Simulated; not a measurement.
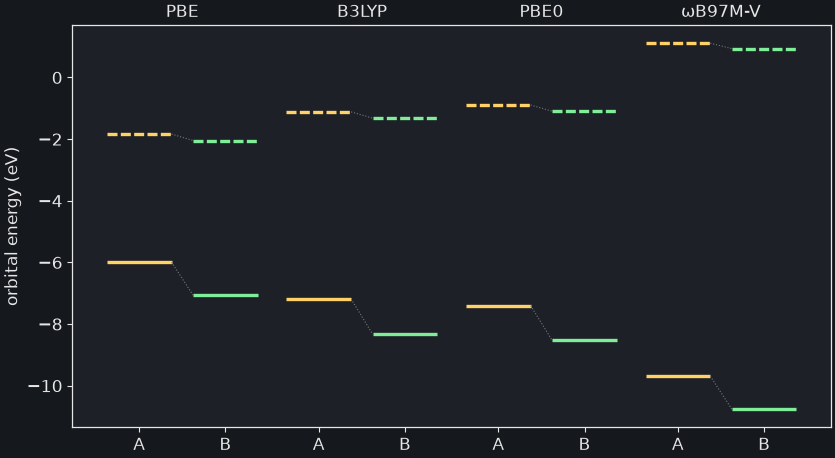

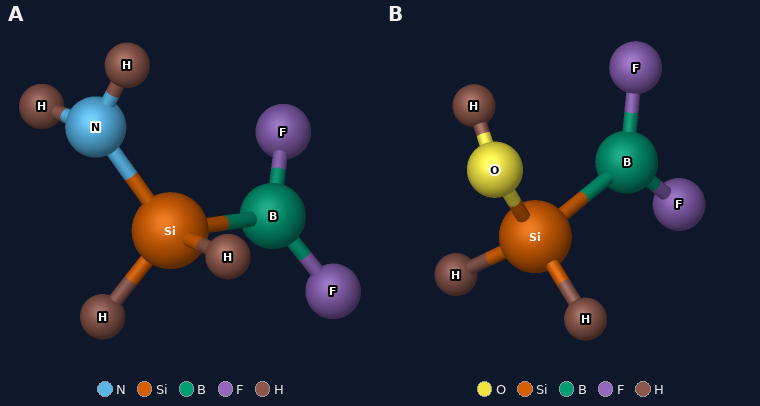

One change: A, BSiNH₄F₂ (SMILES N[SiH2]B(F)F), becomes B, BSiH₃OF₂ (SMILES O[SiH2]B(F)F). NH₂ on Si is replaced by OH. HOMO (solid) and LUMO (dashed) computed in def2-TZVPP at PBE0-D4/def2-TZVP geometries, both minima by their frequencies, gas phase. Empty levels above zero depend strongly on the basis.

**What does the change do to HOMO and LUMO?**

PBE: the HOMO falls by 1.07 eV, the LUMO falls by 0.21 eV, and the separation goes from 4.16 to 5.02 eV. B3LYP: the HOMO falls by 1.15 eV, the LUMO falls by 0.20 eV, and the separation goes from 6.07 to 7.01 eV. PBE0: the HOMO falls by 1.13 eV, the LUMO falls by 0.20 eV, and the separation goes from 6.51 to 7.44 eV. ωB97M-V: the HOMO falls by 1.07 eV, the LUMO falls by 0.18 eV, and the separation goes from 10.80 to 11.70 eV.

**Do the functionals agree on the effect?**

They agree on the direction for both levels; the HOMO shift lies between −1.15 and −1.07 eV and the LUMO shift between −0.21 and −0.18 eV, while the separations themselves differ by up to 6.7 eV between functionals.

Caveats: one conformer of each flexible molecule.
